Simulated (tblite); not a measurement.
## Geometry relaxation, with input and output: C$_{5}$H$_{13}$GaN$_{2}$S

C$_{5}$H$_{13}$GaN$_{2}$S, computed with GFN2-xTB geometry optimisation, gas phase (tblite 0.8.0).

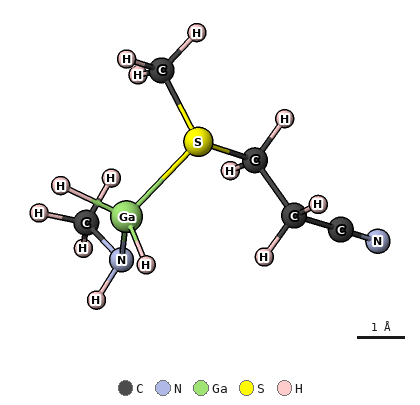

Fig. 1: The structure as given in the input (ball-and-stick view, seen at a tilt). Sticks mark near contacts.

### Input
```
{"job": {"kind": "relax", "xc": "GFN2-xTB", "basis": "xTB"}, "charge": 0, "multiplicity": 1}
C      2.429200    -1.045800     0.237500
N      1.447800    -1.384700    -0.806300
Ga     0.871600     0.197600    -1.695900
S     -0.611900     1.286600    -0.424900
C      0.234800     2.535300     0.518200
C     -1.428100     0.152000     0.700100
C     -2.335200    -0.795800    -0.070900
C     -3.013800    -1.704700     0.861400
N     -3.554800    -2.431100     1.587400
H      3.299100    -0.530100    -0.197400
H      2.762800    -1.971200     0.741900
H      1.944600    -0.392300     1.003600
H      1.939200    -1.974400    -1.498800
H      0.163700    -0.205500    -3.092000
H      2.118900     1.169800    -1.988100
H     -0.497800     3.096300     1.143100
H      0.737800     3.241000    -0.185200
H      0.993900     2.061000     1.168800
H     -0.652200    -0.418200     1.265500
H     -2.016200     0.747000     1.434100
H     -3.102000    -0.213300    -0.625300
H     -1.741700    -1.400100    -0.782800
```

The first line tells a small driver script what to run in tblite; the rest is the geometry in Å.

Hardware: 1 CPU thread, shared host.

Run as:
```bash
OMP_NUM_THREADS=1 python <driver script> task.json out
```

### The program's output
```
step      E/eV     max force
  0    -749.43027    2.660
  1    -749.57497    6.537
  2    -749.79538    1.810
  3    -749.88971    0.725
  4    -749.93570    0.362
  5    -749.95986    0.347
  6    -749.98208    0.347
  7    -750.00683    0.344
  8    -750.03145    0.360
  9    -750.05223    0.316
 10    -750.06789    0.232
 11    -750.07741    0.246
 12    -750.08580    0.242
 13    -750.09553    0.283
 14    -750.10388    0.194
 15    -750.11020    0.170
 16    -750.11502    0.160
 17    -750.11921    0.180
 18    -750.12344    0.165
 19    -750.12742    0.224
 20    -750.13082    0.175
 21    -750.13441    0.222
 22    -750.13921    0.237
 23    -750.14778    0.253
 24    -750.15650    0.224
 25    -750.16412    0.230
 26    -750.17063    0.218
 27    -750.17648    0.197
 28    -750.18262    0.193
 29    -750.18854    0.168
 30    -750.19327    0.122
 31    -750.19716    0.133
 32    -750.20107    0.165
 33    -750.20538    0.216
 34    -750.20931    0.185
 35    -750.21201    0.108
 36    -750.21386    0.098
 37    -750.21569    0.109
 38    -750.21775    0.125
 39    -750.21966    0.124
 40    -750.22121    0.101
 41    -750.22253    0.096
 42    -750.22368    0.106
 43    -750.22475    0.076
 44    -750.22573    0.071
 45    -750.22675    0.079
 46    -750.22810    0.105
 47    -750.23036    0.124
 48    -750.23319    0.098
 49    -750.23593    0.114
 50    -750.23822    0.118
 51    -750.24064    0.114
 52    -750.24292    0.128
 53    -750.24462    0.125
 54    -750.24577    0.113
 55    -750.24710    0.088
 56    -750.24914    0.097
 57    -750.25176    0.119
 58    -750.25433    0.137
 59    -750.25767    0.156
 60    -750.26240    0.181
 61    -750.26830    0.234
 62    -750.27314    0.164
 63    -750.26955    0.377
 64    -750.27740    0.107
 65    -750.27861    0.076
 66    -750.28104    0.082
 67    -750.28223    0.094
 68    -750.28380    0.076
 69    -750.28520    0.065
 70    -750.28651    0.061
 71    -750.28758    0.070
 72    -750.28845    0.080
 73    -750.28919    0.066
 74    -750.28978    0.057
 75    -750.29028    0.096
 76    -750.29096    0.089
 77    -750.29184    0.067
 78    -750.29281    0.087
 79    -750.29402    0.075
 80    -750.29543    0.080
 81    -750.29685    0.079
 82    -750.29769    0.169
 83    -750.29905    0.165
 84    -750.30040    0.128
 85    -750.30146    0.053
 86    -750.30269    0.053
 87    -750.30346    0.063
 88    -750.30535    0.075
 89    -750.30688    0.072
 90    -750.30837    0.080
 91    -750.30919    0.112
 92    -750.31061    0.071
 93    -750.31174    0.069
 94    -750.31293    0.072
 95    -750.31397    0.057
 96    -750.31504    0.067
 97    -750.31576    0.072
 98    -750.31642    0.081
 99    -750.31728    0.077
100    -750.31831    0.067
101    -750.31930    0.090
102    -750.31997    0.083
103    -750.32098    0.053
104    -750.32203    0.058
105    -750.32291    0.117
106    -750.32339    0.153
107    -750.32388    0.065
108    -750.32427    0.069
109    -750.32470    0.050
110    -750.32497    0.033
111    -750.32527    0.036
112    -750.32550    0.038
113    -750.32572    0.031
114    -750.32596    0.041
115    -750.32629    0.050
116    -750.32673    0.045
117    -750.32713    0.037
118    -750.32739    0.034
119    -750.32764    0.035
120    -750.32799    0.049
121    -750.32847    0.058
122    -750.32893    0.047
123    -750.32927    0.045
124    -750.32953    0.042
125    -750.32987    0.044
126    -750.33038    0.054
127    -750.33091    0.049
128    -750.33130    0.036
129    -750.33159    0.038
130    -750.33189    0.043
131    -750.33224    0.038
132    -750.33260    0.048
133    -750.33289    0.036
134    -750.33314    0.041
135    -750.33338    0.042
136    -750.33368    0.043
137    -750.33401    0.047
138    -750.33433    0.056
139    -750.33458    0.046
140    -750.33479    0.036
141    -750.33495    0.033
142    -750.33507    0.024
143    -750.33516    0.018
144    -750.33524    0.016
145    -750.33531    0.025
146    -750.33539    0.031
147    -750.33549    0.027
148    -750.33562    0.029
149    -750.33576    0.026
150    -750.33590    0.028
151    -750.33605    0.028
152    -750.33622    0.040
153    -750.33645    0.038
154    -750.33673    0.033
155    -750.33698    0.037
156    -750.33719    0.034
157    -750.33744    0.039
158    -750.33771    0.041
159    -750.33796    0.034
160    -750.33816    0.032
161    -750.33831    0.027
162    -750.33845    0.029
163    -750.33857    0.027
164    -750.33868    0.024
165    -750.33878    0.024
166    -750.33885    0.022
167    -750.33891    0.020
168    -750.33897    0.016
169    -750.33903    0.018
170    -750.33909    0.020
171    -750.33914    0.016
172    -750.33919    0.015
173    -750.33924    0.017
174    -750.33929    0.020
175    -750.33935    0.020
176    -750.33941    0.017
177    -750.33946    0.015
178    -750.33953    0.018
179    -750.33962    0.021
180    -750.33972    0.021
181    -750.33986    0.030
182    -750.34004    0.034
183    -750.34025    0.027
184    -750.34043    0.025
185    -750.34057    0.023
186    -750.34066    0.018
187    -750.34074    0.021
188    -750.34080    0.021
189    -750.34083    0.017
190    -750.34087    0.011
191    -750.34089    0.013
192    -750.34092    0.011
193    -750.34094    0.014
194    -750.34096    0.013
195    -750.34098    0.011
196    -750.34100    0.007
```

### Trajectory as extended XYZ (Å, eV, eV/Å), 5 of the 197 frames kept, from step=0 to step=196
```
22
Properties=species:S:1:pos:R:3:forces:R:3 step=0 energy=-749.43027
C     2.4292   -1.0458    0.2375   -0.1330  -0.2250   0.2830
N     1.4478   -1.3847   -0.8063    0.0970   0.2200  -0.2860
Ga    0.8716    0.1976   -1.6959    1.5550  -1.2760  -1.7410
S    -0.6119    1.2866   -0.4249   -1.5360   1.0220  -0.9020
C     0.2348    2.5353    0.5182    0.5910   0.7450   1.0930
C    -1.4281    0.1520    0.7001    0.2450  -0.4050   1.6400
C    -2.3352   -0.7958   -0.0709   -0.4480  -0.2750   0.0940
C    -3.0138   -1.7047    0.8614   -0.7220  -0.9970   0.8280
N    -3.5548   -2.4311    1.5874    1.1390   1.5580  -1.4750
H     3.2991   -0.5301   -0.1974    0.0040   0.0080   0.3970
H     2.7628   -1.9712    0.7419   -0.0080   0.3400  -0.0700
H     1.9446   -0.3923    1.0036    0.3790  -0.3240  -0.4450
H     1.9392   -1.9744   -1.4988   -0.3950   0.1300   0.4380
H     0.1637   -0.2055   -3.0920   -0.1060   0.2720   0.5780
H     2.1189    1.1698   -1.9881   -0.4670   0.0970   0.2580
H    -0.4978    3.0963    1.1431    0.5020  -0.3760  -0.4610
H     0.7378    3.2410   -0.1852   -0.4350  -0.6520   0.4040
H     0.9939    2.0610    1.1688   -0.2770   0.3480  -0.2530
H    -0.6522   -0.4182    1.2655   -0.4470   0.2180  -0.3340
H    -2.0162    0.7470    1.4341    0.2810  -0.2370  -0.4070
H    -3.1020   -0.2133   -0.6253    0.3320  -0.3460   0.2000
H    -1.7417   -1.4001   -0.7828   -0.1500   0.1570   0.1620
22
Properties=species:S:1:pos:R:3:forces:R:3 step=49 energy=-750.23593
C     2.4395   -1.0533    0.4060    0.0020   0.0250   0.0330
N     1.4065   -0.9726   -0.6286   -0.0780  -0.0210  -0.0040
Ga    0.8786    0.3242   -1.8485   -0.0080   0.0060  -0.0360
S    -0.9152    1.5471   -0.5527   -0.0030  -0.0230  -0.0170
C     0.2700    2.4199    0.5024    0.0410   0.0240   0.0000
C    -1.3772    0.1795    0.5681    0.0070   0.0130   0.0520
C    -2.2328   -0.8419   -0.1743    0.0050   0.0200  -0.0220
C    -2.8321   -1.7365    0.7843    0.0160   0.0640   0.0070
N    -3.2968   -2.4010    1.5886   -0.0150  -0.0680  -0.0260
H     3.4548   -0.9310    0.0160    0.0460   0.0090  -0.0240
H     2.3970   -2.0142    0.9250   -0.0730  -0.0320  -0.0210
H     2.2717   -0.2745    1.1503    0.0380   0.1040   0.0270
H     1.3616   -1.8707   -1.1044    0.0330  -0.0920  -0.0420
H    -0.0318   -0.3173   -2.9294    0.0270  -0.0080   0.0180
H     1.7119    1.5919   -2.1945   -0.0190  -0.0240   0.0240
H    -0.2567    2.9118    1.3155   -0.0130  -0.0420   0.0000
H     0.7597    3.1623   -0.1239   -0.0070   0.0230  -0.0070
H     1.0113    1.7186    0.8820   -0.0010  -0.0070   0.0030
H    -0.4593   -0.2887    0.9271    0.0390  -0.0120   0.0160
H    -1.9305    0.6154    1.3996   -0.0240   0.0370   0.0490
H    -3.0223   -0.3365   -0.7359   -0.0760   0.0050  -0.0070
H    -1.6182   -1.4133   -0.8783    0.0620  -0.0020  -0.0240
22
Properties=species:S:1:pos:R:3:forces:R:3 step=98 energy=-750.31642
C     2.3377   -0.9833    0.3952    0.0500  -0.0270  -0.0030
N     1.2725   -1.0050   -0.6054    0.0360   0.0150   0.0280
Ga    0.8233    0.2536   -1.8788    0.0000  -0.0030   0.0150
S    -0.8882    1.6030   -0.5184    0.0030  -0.0090   0.0020
C     0.3391    2.4089    0.5461    0.0000   0.0110   0.0030
C    -1.4098    0.2461    0.5958    0.0070   0.0310   0.0060
C    -2.1704   -0.8028   -0.2079    0.0250   0.0190  -0.0080
C    -2.5753   -1.8953    0.6400   -0.0210   0.0050   0.0300
N    -2.8887   -2.7553    1.3238    0.0110   0.0170  -0.0110
H     3.1651   -1.6537    0.1398   -0.0070   0.0050  -0.0180
H     1.9648   -1.2804    1.3856   -0.0210   0.0110  -0.0220
H     2.7450    0.0273    0.4726    0.0000   0.0040  -0.0170
H     1.0213   -1.9710   -0.8010    0.0000   0.0210  -0.0060
H    -0.1042   -0.3029   -2.9865   -0.0200  -0.0080   0.0180
H     1.7594    1.4552   -2.1746   -0.0120  -0.0340   0.0720
H    -0.1047    2.5834    1.5222   -0.0080   0.0120  -0.0180
H     0.5845    3.3570    0.0751    0.0010   0.0040  -0.0020
H     1.2359    1.7954    0.6330   -0.0350  -0.0390  -0.0280
H    -0.5080   -0.1857    1.0337   -0.0010  -0.0190  -0.0070
H    -2.0371    0.6842    1.3729   -0.0100  -0.0090   0.0220
H    -3.0562   -0.3604   -0.6725   -0.0090  -0.0100  -0.0110
H    -1.5165   -1.1991   -0.9963    0.0120   0.0010  -0.0440
22
Properties=species:S:1:pos:R:3:forces:R:3 step=147 energy=-750.33549
C     2.4881   -1.0047    0.3130    0.0040   0.0010  -0.0070
N     1.2643   -0.9902   -0.4860   -0.0100   0.0030  -0.0020
Ga    0.8281    0.2494   -1.7807    0.0020  -0.0220   0.0160
S    -0.9478    1.6116   -0.5266    0.0200   0.0010   0.0120
C     0.2794    2.4113    0.5384   -0.0150  -0.0110  -0.0080
C    -1.4714    0.2567    0.5852   -0.0140  -0.0010  -0.0080
C    -2.2198   -0.7919   -0.2313   -0.0010   0.0000  -0.0100
C    -2.6114   -1.8965    0.6076    0.0010   0.0010  -0.0080
N    -2.9105   -2.7685    1.2821   -0.0030   0.0000   0.0120
H     3.1898   -1.7780   -0.0151    0.0110   0.0110  -0.0010
H     2.2676   -1.1787    1.3743   -0.0040   0.0020   0.0100
H     2.9843   -0.0354    0.2182    0.0080   0.0020  -0.0050
H     0.8908   -1.9336   -0.5444    0.0030  -0.0010   0.0020
H    -0.0576   -0.2476   -2.9479   -0.0100  -0.0070  -0.0020
H     1.8286    1.4154   -1.9514   -0.0050   0.0040  -0.0090
H    -0.2034    2.7279    1.4583    0.0050  -0.0030   0.0060
H     0.6471    3.2770   -0.0066    0.0100   0.0000   0.0110
H     1.0973    1.7183    0.7397    0.0000   0.0080   0.0020
H    -0.5703   -0.1780    1.0260   -0.0050   0.0060  -0.0090
H    -2.1063    0.6854    1.3615   -0.0040  -0.0020   0.0080
H    -3.1126   -0.3588   -0.6918   -0.0010   0.0070   0.0010
H    -1.5645   -1.1717   -1.0280    0.0060   0.0010  -0.0100
22
Properties=species:S:1:pos:R:3:forces:R:3 step=196 energy=-750.34100
C     2.5714   -0.9157    0.2883   -0.0030   0.0020   0.0050
N     1.2827   -0.9595   -0.4027    0.0040  -0.0020  -0.0030
Ga    0.7938    0.1944   -1.7602   -0.0050  -0.0020  -0.0020
S    -0.9317    1.6111   -0.5074    0.0050   0.0000  -0.0050
C     0.3202    2.3355    0.5817   -0.0010   0.0000   0.0030
C    -1.5204    0.2566    0.5720   -0.0030  -0.0050   0.0000
C    -2.2669   -0.7706   -0.2735    0.0000  -0.0040   0.0000
C    -2.6935   -1.8740    0.5500   -0.0020   0.0020  -0.0010
N    -3.0168   -2.7426    1.2177   -0.0060   0.0010   0.0020
H     3.2591   -1.6942   -0.0567    0.0010  -0.0010   0.0010
H     2.4418   -1.0349    1.3720    0.0030   0.0000  -0.0010
H     3.0405    0.0542    0.1010    0.0030  -0.0010  -0.0030
H     0.9205   -1.9086   -0.3764   -0.0020   0.0000  -0.0040
H    -0.1272   -0.3499   -2.8820    0.0030  -0.0010   0.0030
H     1.7878    1.3472   -2.0296   -0.0010   0.0040  -0.0010
H    -0.1529    2.6425    1.5097   -0.0030   0.0030   0.0010
H     0.7220    3.2029    0.0640    0.0010  -0.0020   0.0030
H     1.1116    1.6082    0.7655   -0.0010   0.0020  -0.0020
H    -0.6412   -0.1995    1.0343    0.0020  -0.0020  -0.0020
H    -2.1686    0.6901    1.3349   -0.0010   0.0020   0.0010
H    -3.1419   -0.3178   -0.7494    0.0040   0.0000   0.0020
H    -1.6007   -1.1561   -1.0588    0.0020   0.0010   0.0020
```

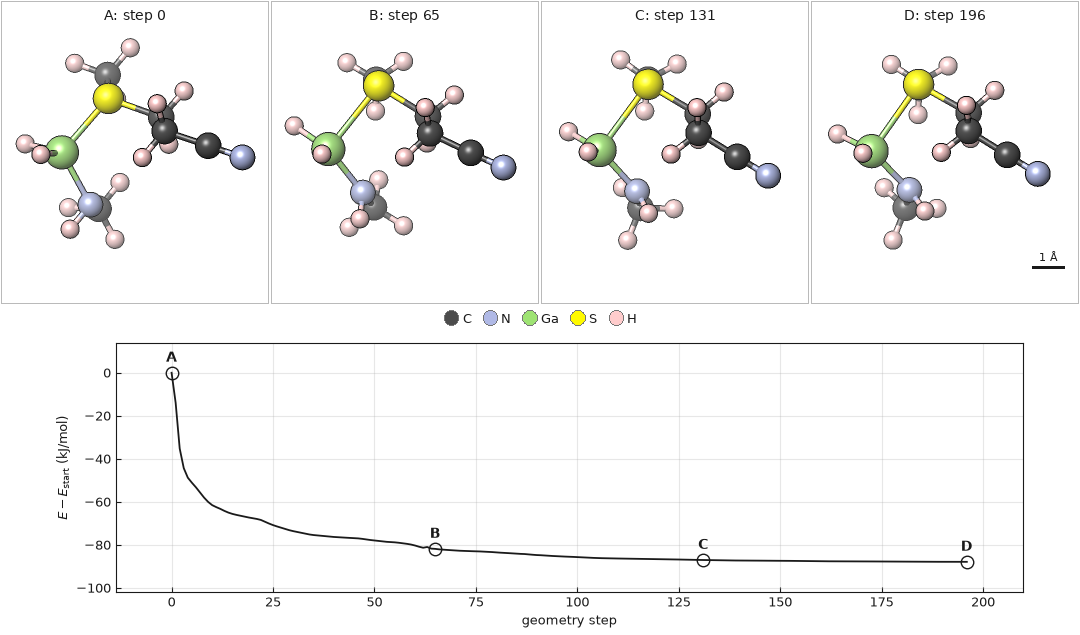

Fig. 2: Frames of the relaxation (ball-and-stick view, seen at a tilt) above the curves, on which the letters mark them (steps are counted from 0).

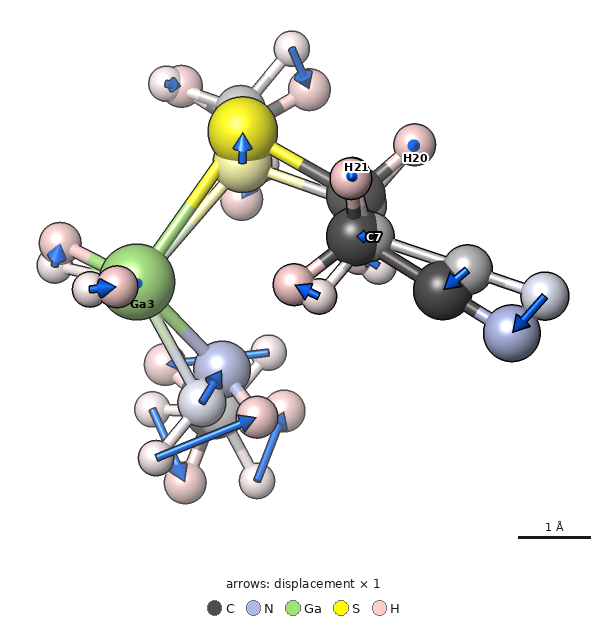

Fig. 3: Start (faint) and end (solid) with the displacements as blue arrows, at true length (ball-and-stick view, seen at a tilt). The two geometries are laid on each other by the best rigid fit. Over 196 geometry steps the energy falls by 87.9 kJ/mol. The largest force component goes from 1.7 to 0.006 eV/Å. The largest move after the best rigid fit is that of H13, 1.52 Å. By element the largest moves are H 1.52 Å, N 0.70 Å, S 0.46 Å, C 0.45 Å, Ga 0.12 Å. Among the contacts that change: Ga3–S4 2.237 → 2.560 Å, Ga3–H14 1.616 → 1.550 Å, Ga3–H15 1.608 → 1.546 Å, N2–Ga3 1.904 → 1.848 Å. Among the angles that change: Ga3–S4–C5 109.1° → 92.9°, Ga3–S4–C6 110.5° → 95.5°, C1–N2–Ga3 110.0° → 124.2°. (Atoms are counted from 1 in the order of the input.)

### Summary

```csv
quantity,value
outcome,converged
total energy,−750.3410 eV
wall time,3.4 s
peak memory,0.19 GiB
```

Hardware: one thread of Arm Neoverse N1. The machine was shared with other jobs.
